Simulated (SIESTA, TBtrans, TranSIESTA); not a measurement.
# 5 layers of Pt in Fe(100), on the host's in-plane sites: electron transport, part 4 of 4

Aim: the magnetoresistance of 5 layers of Pt in Fe(100), on the host's in-plane sites. The current runs along the third cell vector; the first and last atoms are layers of the leads.

SIESTA 5.4.2, TranSIESTA 5.4.2 and TBtrans 5.4.2; LDA, numerical atomic orbitals (SZP), PseudoDojo norm-conserving files converted to PSML; Green functions with half-infinite leads (the session's first sound run).

So far, conductance (G₀): step 4 (transmission at zero bias, case parallel) 0.615.

## (6) Self-consistent junction, 0 V, case antiparallel

This step: LDA, numerical atomic orbitals (SZP), PseudoDojo norm-conserving files converted to PSML; open system by non-equilibrium Green functions (TranSIESTA 5.4.2).

System of this step: 5 layers of Pt in Fe(100), on the host's in-plane sites, antiparallel. The cell holds 22 atoms: 17 Fe and 5 Pt. Its edges and angles: a = 2.830 Å, b = 2.830 Å, c = 33.821 Å, α = 90.0°, β = 90.0°, γ = 90.0°. Regions: left electrode layer, 6 atoms (6 Fe); scattering region, 10 atoms (5 Fe and 5 Pt); right electrode layer, 6 atoms (6 Fe). The structure's axis is c.

Changed here: antiparallel.

File DEV.fdf:

```
SystemLabel DEV
NumberOfAtoms 22
NumberOfSpecies 2
%block ChemicalSpeciesLabel
  1 26 Fe
  2 78 Pt
%endblock ChemicalSpeciesLabel
LatticeConstant 1.0 Ang
%block LatticeVectors
  2.830000 0.000000 0.000000
  0.000000 2.830000 0.000000
  0.000000 0.000000 33.820819
%endblock LatticeVectors
AtomicCoordinatesFormat Ang
%block AtomicCoordinatesAndAtomicSpecies
  0.000000 0.000000 0.707500 1
  1.415000 1.415000 2.122500 1
  0.000000 0.000000 3.537500 1
  1.415000 1.415000 4.952500 1
  0.000000 0.000000 6.367500 1
  1.415000 1.415000 7.782500 1
  0.000000 0.000000 9.197500 1
  1.415000 1.415000 10.612500 1
  0.000000 0.000000 12.296582 2
  1.415000 1.415000 14.249746 2
  0.000000 0.000000 16.202909 2
  1.415000 1.415000 18.156073 2
  0.000000 0.000000 20.109237 2
  1.415000 1.415000 21.793319 1
  0.000000 0.000000 23.208319 1
  1.415000 1.415000 24.623319 1
  0.000000 0.000000 26.038319 1
  1.415000 1.415000 27.453319 1
  0.000000 0.000000 28.868319 1
  1.415000 1.415000 30.283319 1
  0.000000 0.000000 31.698319 1
  1.415000 1.415000 33.113319 1
%endblock AtomicCoordinatesAndAtomicSpecies
%block DM.InitSpin
  1 2.50
  2 2.50
  3 2.50
  4 2.50
  5 2.50
  6 2.50
  7 2.50
  8 2.50
  14 -2.50
  15 -2.50
  16 -2.50
  17 -2.50
  18 -2.50
  19 -2.50
  20 -2.50
  21 -2.50
  22 -2.50
%endblock DM.InitSpin
XC.Functional LDA
XC.Authors PW92
PAO.BasisSize SZP
PAO.EnergyShift 0.01 Ry
PAO.SplitNorm 0.15
Mesh.Cutoff 300 Ry
ElectronicTemperature 300 K
Spin polarized
MaxSCFIterations 200
SCF.MustConverge true
SCF.DM.Tolerance 0.002
SCF.H.Tolerance 0.03 eV
TS.SCF.DM.Tolerance 0.0001
TS.SCF.H.Tolerance 2.205e-04 Ry
SCF.Mixer.Method Pulay
SCF.Mixer.Weight 0.05
SCF.Mixer.History 10
WriteMullikenPop 1
%block kgrid.MonkhorstPack
  10 0 0 0.0
  0 10 0 0.0
  0 0 2 0.0
%endblock kgrid.MonkhorstPack
%block TS.Elecs
  Left
  Right
%endblock TS.Elecs
%block TS.Elec.Left
  HS ELEC.TSHS
  DM-init bulk
  chemical-potential Left
  semi-inf-direction -A3
  electrode-position 1
  bulk true
  Eta 0.0001 eV
  Out-of-core true
  tbt.Out-of-core false
%endblock TS.Elec.Left
%block TS.Elec.Right
  HS ELECR.TSHS
  DM-init bulk
  chemical-potential Right
  semi-inf-direction +A3
  electrode-position end -1
  bulk true
  Eta 0.0001 eV
  Out-of-core true
  tbt.Out-of-core false
%endblock TS.Elec.Right
%block TS.ChemPots
  Left
  Right
%endblock TS.ChemPots
%block TS.ChemPot.Left
  mu V/2
  contour.eq
    begin
      C-Left
      T-Left
    end
%endblock TS.ChemPot.Left
%block TS.Contour.C-Left
  part circle
  from -120.0 eV + V/2 to -10 kT + V/2
  points 40
  method g-legendre
%endblock TS.Contour.C-Left
%block TS.Contour.T-Left
  part tail
  from prev to inf
  points 10
  method g-fermi
%endblock TS.Contour.T-Left
%block TS.ChemPot.Right
  mu -V/2
  contour.eq
    begin
      C-Right
      T-Right
    end
%endblock TS.ChemPot.Right
%block TS.Contour.C-Right
  part circle
  from -120.0 eV - V/2 to -10 kT - V/2
  points 40
  method g-legendre
%endblock TS.Contour.C-Right
%block TS.Contour.T-Right
  part tail
  from prev to inf
  points 10
  method g-fermi
%endblock TS.Contour.T-Right
TS.Elecs.Neglect.Principal true
TS.Contours.Eq.Pole 2.5 eV
%block TS.Contours.nEq
  neq
%endblock TS.Contours.nEq
%block TS.Contour.nEq.neq
  part line
  from -|V|/2 - 5 kT to |V|/2 + 5 kT
  delta 0.02 eV
  method mid-rule
%endblock TS.Contour.nEq.neq
Diag.ParallelOverK true
SaveElectrostaticPotential true
DM.UseSaveDM true
SolutionMethod transiesta
TS.Voltage 0 eV
TS.SCF.dQ.Converge false
TS.Contours.nEq.Eta 0.005 eV
```

Started as:

```console
> OMP_NUM_THREADS=1 mpirun -n 8 siesta DEV.fdf > antiparallel.scf0.out
```

Output:

```text
[...]
initatomlists: Number of atoms, orbitals, and projectors:     22   286   466
siesta: k-grid: Number of k-points = 116
ts: Voltage                                         =    0.0000 Volts
Attempting to read DM, EDM from TSDE file... Failed...
Attempting to read DM from file... Failed...
InitMesh: MESH = 30 x 30 x 360 = 324000
[...]
iscf     Eharris(eV)        E_KS(eV)     FreeEng(eV)     dDmax    Ef(eV) dHmax(eV)
[...]
ts-scf:   26   -92145.506095   -92145.495106   -92145.495106  0.000239 -4.303726  0.008010
[...]
ts-scf:   28   -92145.489495   -92145.495008   -92145.495008  0.000360 -4.303726  0.003929
ts-q:   169.523    95.533     0.488    95.533     0.474  0.177E-01 -0.209E+01
ts-scf:   29   -92145.487713   -92145.491365   -92145.491365  0.000094 -4.303726  0.002056
[...]
SCF Convergence by DM+H criterion
max |DM_out - DM_in|         :     0.0000942433
max |H_out - H_in|      (eV) :     0.0020557903
     Q(TS) - Q(dev)          :     0.0177164007
SCF cycle converged after 29 iterations
Total charge                  [Q]  :    179.96372    182.05400    362.01772
Excess charge                [dQ]  :  1.77164E-02
siesta:         Total =  -75685.941561
siesta:         Fermi =      -4.303726
Job completed
```

Wall time 4.8 min (8 MPI ranks of AMD EPYC 7B13 (Zen 3), shared host); peak memory 1.7 GiB.

Numbers from this step:

```
orbitals                         : 286
excess charge of the open region : 0.0177 e
```

The open region is not held to a fixed charge; it ends 0.018 electron over neutrality, which is small.

## (7) Transmission at zero bias, case antiparallel

This step: LDA, numerical atomic orbitals (SZP), PseudoDojo norm-conserving files converted to PSML; open system by non-equilibrium Green functions (TBtrans 5.4.2).

File TBT.fdf:

```
TS.Voltage 0 eV
%block TBT.k
  18 0 0 0.0
  0 18 0 0.0
  0 0 1 0.0
%endblock TBT.k
%block TBT.Contour.line
  from -1.02 eV to 1.02 eV
  delta 0.04 eV
  method mid-rule
%endblock TBT.Contour.line
TBT.T.Bulk true
TBT.DOS.Gf true
TBT.T.Eig 0
TBT.Elecs.Eta 0.0001 eV
%include DEV.fdf
```

Started as:

```console
> OMP_NUM_THREADS=1 mpirun -n 8 tbtrans TBT.fdf > antiparallel.tbt0.out
```

Output:

```text
[set-up: chosen lines alone; mixer, timer, moment and ruler lines and repeats of a warning are left out throughout]
                           *  WELCOME TO TBtrans  *
reinit: Reading from file TBT.fdf
reinit: System Label: DEV
tbt: Number of transport k-points = 164
tbt: Electronic temperature (reference)             =  300.0000 K
tbt: No applied bias
tbt:           >> Electrodes <<
tbt: >> Left
tbt:   Chemical shift                               =    0.000000 eV
tbt:   Electronic temperature                       =  300.000000 K
[...]
Left principal cell is perfect!
 Right principal cell is perfect!
Region (10): [A]-device
  [ 7 -- 16 ]
  [ 1 -- 6 ]
  [ 7 -- 10 ]
  [ 17 -- 22 ]
  [ 13 -- 16 ]
Region (3): [TRI] device region
tbt: [memory] sum of electrode and sparse: 6.492 MB
tbt: Estimated file size of DEV.TBT_UP.nc: 9.230 MB
[...]
Currents (ensure entire Fermi function window):
Left -> Right, V [V] / I [A]:  0.00000     V /  0.00000     A
Left -> Right, V [V] / P [W]:  0.00000     V /  0.00000     W
[...]
tbt: Estimated file size of DEV.TBT_DN.nc: 9.230 MB
[...]
Currents (ensure entire Fermi function window):
Left -> Right, V [V] / I [A]:  0.00000     V /  0.00000     A
Left -> Right, V [V] / P [W]:  0.00000     V /  0.00000     W
```

Elapsed: 97 s, on 8 MPI ranks; peak memory 0.48 GiB.

Numbers from this step:

```
transmission of spin up   : 0.1947
transmission of spin down : 0.1949
conductance               : 0.2012 G₀
conductance per area      : 1.95e14 S/m²
```

Each spin. The transmission by energy, zero at the Fermi level:

| energy (eV) | up | down |
| --- | --- | --- |
| -1.000 | 0.360 | 0.365 |
| -0.960 | 0.428 | 0.417 |
| -0.840 | 0.478 | 0.468 |
| -0.800 | 0.451 | 0.423 |
| -0.760 | 0.488 | 0.477 |
| -0.600 | 0.388 | 0.374 |
| -0.400 | 0.227 | 0.223 |
| -0.200 | 0.211 | 0.210 |
| 0.000 | 0.195 | 0.195 |
| 0.040 | 0.224 | 0.225 |
| 0.200 | 0.183 | 0.184 |
| 0.400 | 0.194 | 0.195 |
| 0.600 | 0.290 | 0.287 |
| 0.800 | 0.413 | 0.415 |
| 1.000 | 0.465 | 0.468 |

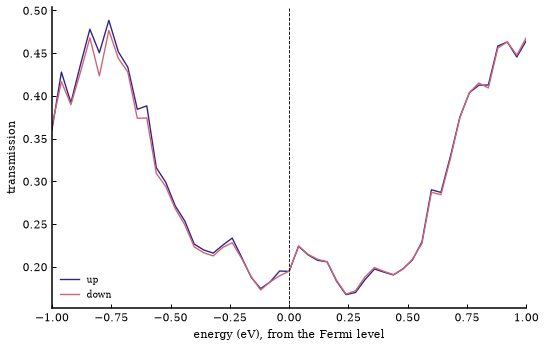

Transmission, plotted against energy.

The conductance is 0.201 G0, 0.33 times that of the case parallel. The layers next to the electrodes carry up to 3.5 times the density of states of their neighbours, as a mean over the energy window, which a clean join to the bulk electrodes would not give, so these densities of states aren't the junction's own. In two junctions of this kind that were run again with their own Hamiltonian in the electrode layers, the excess vanished and the conductance moved by 4 and 5 % (one of them with a smaller broadening too); single k-points can move more. Per area that is a resistance of 0.00514 Ω µm².

## (8) Magnetoresistance

This step: magnetoresistance from the two alignments (SIESTA post-processed).

The two alignments give the magnetoresistance, (G parallel − G antiparallel) / G antiparallel.

This step gave:

```yaml
conductance_parallel: 0.6148 G₀
conductance_antiparallel: 0.2012 G₀
magnetoresistance: 205.5 %
```

## (9) Outcome

| Property | Result |
| --- | --- |
| conductance, parallel | 0.615 G₀ |
| conductance, antiparallel | 0.201 G₀ |
| magnetoresistance | 206 % |

In words: Turning one lead's moments takes the conductance from 0.615 to 0.201 G0, a magnetoresistance of (0.6148 − 0.2012) / 0.2012 = 206 %. In the case parallel the junction passes 44 % of what the lead's channels allow. Its spin polarisation (up − down)/(up + down) at the Fermi level is 72 %, and it runs from 72 to 77 % within 0.08 eV. The geometry stands as built, unrelaxed. In the case antiparallel T(E), summed over spins, doesn't run one way near the Fermi level; it lies from 0.36 to 0.45 within 0.08 eV. The transverse mesh and the energy step were not refined, so the conductance is not shown to be converged. TranSIESTA warns that the electrodes have fewer than the 20 k-points along the current that it recommends. The join to the bulk electrodes is poor in 1 of the transmission runs shown, as the density of states beside them shows, so differences of a few per cent between cases aren't significant. The film keeps the host's in-plane lattice and layer stacking, a strained phase that need not be stable. On a (100) face fcc and bcc stackings are joined by the ratio c/a, 1 for bcc and 1.41 for fcc; the thickest film has 1.38. Moments are collinear throughout. Spin-orbit coupling is left out. Of the session's 8 records, 1 is not shown: repeated electrode runs and relaxations, cycles of the same form as earlier ones, some side tests of settings, or summaries that rest on unsound runs.

[Logs are printed without paths, hosts, clocks, repeated set-up lines and the standing remarks that a program may print on its own settings, such as how far it seeks lower states.]

[Hosts, paths, dates, database ids (printed as entryN), source tags and the programs' standing remarks are cut or masked in the printed files.]

[The hand estimate by Mott's formula is printed only where it lies within 25 % of the full integral.]
